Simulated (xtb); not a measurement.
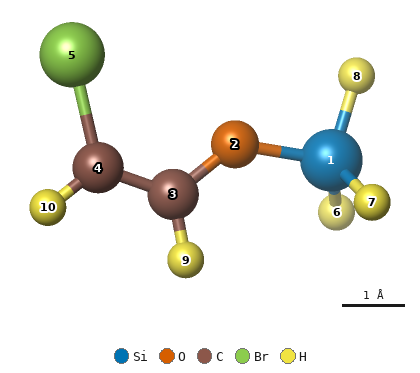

The starting structure (ball-and-stick view, seen at a tilt; atoms are numbered from 1 in the order of the input).

# Geometry relaxation of C$_{2}$H$_{5}$BrOSi (part 1 of 2)

The run: geometry relaxation of C$_{2}$H$_{5}$BrOSi. Method and program: GFN2-xTB (xtb 6.7.1).

The geometry comes from this level: GFN2-xTB.

Input file (struc.tmol):
```
$coord
     -2.280427000892     -0.147134076063      2.676419110307  si
     -0.515101547050      0.637820361584      0.265034088979  o
      1.211635699326     -0.611175223226     -1.076765945812  c
      2.448007913624      0.415985411814     -3.001584284572  c
      1.857090554453      3.779130995810     -4.020845864411  br
     -0.669416582387     -0.880083250761      4.802512178601  h
     -3.887468994535     -2.291236234325      1.988048574890  h
     -3.611039857025      2.224321032252      3.007971558873  h
      1.603697178402     -2.553379042333     -0.546452103458  h
      3.843060430606     -0.574287769274     -4.094356210659  h
$end
```

File .CHRG:
```
0
```

File .UHF:
```
0
```

Hardware: 1 thread of Intel Xeon @ 2.70GHz, 189 GiB of memory available, shared host.

Run as:
```bash
xtb struc.tmol --opt vtight | tee run.log
```

The program's output:
```
* xtb version 6.7.1
   ID    Z sym.   atoms
    1   14 si     1
    2    8 o      2
    3    6 c      3, 4
    4   35 br     5
    5    1 h      6-10

           -------------------------------------------------
          |                Calculation Setup                |
           -------------------------------------------------

          program call               : xtb struc.tmol --opt vtight
          coordinate file            : struc.tmol
          omp threads                :                     1

           -------------------------------------------------
          |                 G F N 2 - x T B                 |
           -------------------------------------------------

      * Hamiltonian:
        H0-scaling (s, p, d)           1.850000    2.230000    2.230000
        zeta-weighting                 0.500000
      * Dispersion:
        s8                             2.700000
        a1                             0.520000
        a2                             5.000000
        s9                             5.000000
      * Repulsion:
        kExp                           1.500000    1.000000
        rExp                           1.000000
      * Coulomb:
        alpha                          2.000000
        third order                    shell-resolved
        anisotropic                    true
        a3                             3.000000
        a5                             4.000000
        cn-shift                       1.200000
        cn-exp                         4.000000
        max-rad                        5.000000

          ...................................................
          :                      SETUP                      :
          :.................................................:
          :  # basis functions                  37          :
          :  # atomic orbitals                  35          :
          :  # shells                           17          :
          :  # electrons                        30          :
          :  max. iterations                   250          :
          :  Hamiltonian                  GFN2-xTB          :
          :  restarted?                      false          :
          :  GBSA solvation                  false          :
          :  PC potential                    false          :
          :  electronic temp.          300.0000000     K    :
          :  accuracy                    1.0000000          :
          :  -> integral cutoff          0.2500000E+02      :
          :  -> integral neglect         0.1000000E-07      :
          :  -> SCF convergence          0.1000000E-05 Eh   :
          :  -> wf. convergence          0.1000000E-03 e    :
          :  Broyden damping             0.4000000          :
          :  net charge                          0          :
          :  unpaired electrons                  0          :
          ...................................................

 iter      E             dE          RMSdq      gap      omega  full diag
   1    -16.8060051 -0.168060E+02  0.769E+00    4.77       0.0  T
   2    -16.8782125 -0.722074E-01  0.444E+00    4.08       1.0  T
   3    -16.8799335 -0.172105E-02  0.205E+00    4.22       1.0  T
   4    -16.8806706 -0.737113E-03  0.124E+00    4.14       1.0  T
   5    -16.8804386  0.232062E-03  0.792E-01    4.15       1.0  T
   6    -16.8828481 -0.240948E-02  0.251E-01    4.15       1.0  T
   7    -16.8829003 -0.522098E-04  0.175E-01    4.14       1.0  T
   8    -16.8829559 -0.556676E-04  0.107E-01    4.15       1.0  T
   9    -16.8829748 -0.188912E-04  0.622E-02    4.16       1.0  T
  10    -16.8829810 -0.612829E-05  0.223E-02    4.16       1.4  T
  11    -16.8829815 -0.555964E-06  0.643E-03    4.16       4.9  T
  12    -16.8829815 -0.193775E-07  0.160E-03    4.16      19.8  T
  13    -16.8829815 -0.199684E-08  0.992E-04    4.16      31.9  T
  14    -16.8829815 -0.279322E-08  0.341E-04    4.16      92.6  T

   *** convergence criteria satisfied after 14 iterations ***

         #    Occupation            Energy/Eh            Energy/eV
      -------------------------------------------------------------
         1        2.0000           -0.8318771             -22.6365
       ...           ...                  ...                  ...
         9        2.0000           -0.4917003             -13.3798
        10        2.0000           -0.4669053             -12.7051
        11        2.0000           -0.4555268             -12.3955
        12        2.0000           -0.4375115             -11.9053
        13        2.0000           -0.4356137             -11.8537
        14        2.0000           -0.4059452             -11.0463
        15        2.0000           -0.3912522             -10.6465 (HOMO)
        16                         -0.2384860              -6.4895 (LUMO)
        17                         -0.2005881              -5.4583
        18                         -0.1926395              -5.2420
        19                         -0.1838837              -5.0037
        20                         -0.1709270              -4.6512
       ...                                ...                  ...
        35                          0.7636781              20.7807
      -------------------------------------------------------------
                  HL-Gap            0.1527662 Eh            4.1570 eV
             Fermi-level           -0.3148691 Eh           -8.5680 eV

 SCC (total)                   0 d,  0 h,  0 min,  0.015 sec
 SCC setup                      ...        0 min,  0.000 sec (  1.335%)
 Dispersion                     ...        0 min,  0.000 sec (  1.035%)
 classical contributions        ...        0 min,  0.000 sec (  0.166%)
 integral evaluation            ...        0 min,  0.002 sec ( 13.643%)
 iterations                     ...        0 min,  0.008 sec ( 57.174%)
 molecular gradient             ...        0 min,  0.004 sec ( 24.842%)
 printout                       ...        0 min,  0.000 sec (  1.677%)

         :::::::::::::::::::::::::::::::::::::::::::::::::::::
         ::                     SUMMARY                     ::
         :::::::::::::::::::::::::::::::::::::::::::::::::::::
         :: total energy             -16.734175865643 Eh    ::
         :: gradient norm              0.000738065914 Eh/a0 ::
         :: HOMO-LUMO gap              4.156979923866 eV    ::
         ::.................................................::
         :: SCC energy               -16.882975779662 Eh    ::
         :: -> isotropic ES            0.031477429217 Eh    ::
         :: -> anisotropic ES          0.002705246753 Eh    ::
         :: -> anisotropic XC         -0.001608554919 Eh    ::
         :: -> dispersion             -0.006784983979 Eh    ::
         :: repulsion energy           0.148799914019 Eh    ::
         :: add. restraining           0.000000000000 Eh    ::
         :: total charge              -0.000000000000 e     ::
         :::::::::::::::::::::::::::::::::::::::::::::::::::::

      -----------------------------------------------------------
     |                   =====================                   |
     |                        A N C O P T                        |
     |                   =====================                   |
     |               Approximate Normal Coordinate               |
     |                Rational Function Optimizer                |
      -----------------------------------------------------------
      -----------------------------------------------------------
     |                   =====================                   |
     |                        A N C O P T                        |
     |                   =====================                   |
     |               Approximate Normal Coordinate               |
     |                Rational Function Optimizer                |
      -----------------------------------------------------------

          ...................................................
          :                      SETUP                      :
          :.................................................:
          :   optimization level         verytight          :
          :   max. optcycles                   200          :
          :   ANC micro-cycles                  20          :
          :   degrees of freedom                24          :
          :.................................................:
          :   RF solver                   davidson          :
          :   write xtbopt.log                true          :
          :   linear?                        false          :
          :   energy convergence         0.1000000E-06 Eh   :
          :   grad. convergence          0.2000000E-03 Eh/α :
          :   maxmium RF displ.          1.0000000          :
          :   Hlow (freq-cutoff)         0.1000000E-01      :
          :   Hmax (freq-cutoff)         5.0000000          :
          :   S6 in model hess.         20.0000000          :
          ...................................................

generating ANC from exact Hessian ...
Using Lindh-Hessian (1995)
 Shifting diagonal of input Hessian by    7.9413805422769278E-003
 Lowest  eigenvalues of input Hessian
    0.000000    0.000000    0.000000    0.000000    0.000000    0.000000
    0.010000    0.017219    0.018239    0.020792    0.028645    0.034005
    0.034187    0.046573    0.046636    0.085543    0.096696    0.109224
 Highest eigenvalues
    0.699596    0.717657    1.044353    1.473439    1.757746    2.174450

........................................................................
.............................. CYCLE    1 ..............................
........................................................................

 iter      E             dE          RMSdq      gap      omega  full diag
   1    -16.8829815 -0.168830E+02  0.291E-04    4.16       0.0  T
   2    -16.8829815 -0.290584E-09  0.711E-05    4.16     444.6  T
   3    -16.8829815 -0.231744E-10  0.601E-05    4.16     526.5  T
     SCC iter.                  ...        0 min,  0.002 sec
     gradient                   ...        0 min,  0.003 sec
 * total energy  :   -16.7341759 Eh     change       -0.1906031E-09 Eh
   gradient norm :     0.0007374 Eh/α   predicted     0.0000000E+00 (-100.00%)
   displ. norm   :     0.0042544 α      lambda       -0.7716469E-06
   maximum displ.:     0.0029333 α      in ANC's #5, #3, #2, ...

........................................................................
.............................. CYCLE    2 ..............................
........................................................................

 iter      E             dE          RMSdq      gap      omega  full diag
   1    -16.8828770 -0.168829E+02  0.884E-03    4.16       0.0  T
   2    -16.8828770 -0.112039E-07  0.606E-03    4.16       5.2  T
   3    -16.8828770  0.492581E-07  0.464E-03    4.16       6.8  T
   4    -16.8828771 -0.919514E-07  0.132E-03    4.16      23.9  T
   5    -16.8828771 -0.465679E-09  0.377E-04    4.16      83.9  T
   6    -16.8828771 -0.109800E-09  0.250E-04    4.16     126.7  T
     SCC iter.                  ...        0 min,  0.003 sec
     gradient                   ...        0 min,  0.003 sec
 * total energy  :   -16.7341764 Eh     change       -0.5552969E-06 Eh
   gradient norm :     0.0002116 Eh/α   predicted    -0.3864368E-06 ( -30.41%)
   displ. norm   :     0.0017518 α      lambda       -0.1013242E-06
   maximum displ.:     0.0008140 α      in ANC's #4, #5, #3, ...

........................................................................
.............................. CYCLE    3 ..............................
........................................................................

 iter      E             dE          RMSdq      gap      omega  full diag
   1    -16.8828889 -0.168829E+02  0.313E-03    4.16       0.0  T
   2    -16.8828889 -0.143539E-08  0.201E-03    4.16      15.7  T
   3    -16.8828889  0.812069E-08  0.150E-03    4.16      21.1  T
   4    -16.8828889 -0.115657E-07  0.349E-04    4.16      90.5  T
   5    -16.8828889 -0.535465E-10  0.153E-04    4.16     206.7  T
     SCC iter.                  ...        0 min,  0.003 sec
     gradient                   ...        0 min,  0.003 sec
 * total energy  :   -16.7341765 Eh     change       -0.9763623E-07 Eh
   gradient norm :     0.0001059 Eh/α   predicted    -0.4974988E-07 ( -49.05%)
   displ. norm   :     0.0021282 α      lambda       -0.6296893E-07
   maximum displ.:     0.0012214 α      in ANC's #3, #5, #12, ...

   *** GEOMETRY OPTIMIZATION CONVERGED AFTER 3 ITERATIONS ***

------------------------------------------------------------------------
 total energy gain   :        -0.0000007 Eh       -0.0004 kcal/mol
 total RMSD          :         0.0014392 a0        0.0008 Å
 total power (kW/mol):        -0.0005716 (step)   -0.0649 (real)
------------------------------------------------------------------------

 ANCopt (total)                0 d,  0 h,  0 min,  0.026 sec
 optimizer setup                ...        0 min,  0.000 sec (  0.701%)
 model hessian                  ...        0 min,  0.000 sec (  1.723%)
 ANC generation                 ...        0 min,  0.000 sec (  1.134%)
 coordinate transformation      ...        0 min,  0.000 sec (  0.156%)
 single point calculation       ...        0 min,  0.024 sec ( 91.346%)
 optimization log               ...        0 min,  0.000 sec (  1.033%)
 hessian update                 ...        0 min,  0.000 sec (  0.103%)
 rational function              ...        0 min,  0.000 sec (  1.416%)
```

The xtb run behind this (10 atoms in its input) took 0.1 s on one thread of Intel Xeon at 2.7 GHz. The machine was shared with other jobs, which can slow a run.
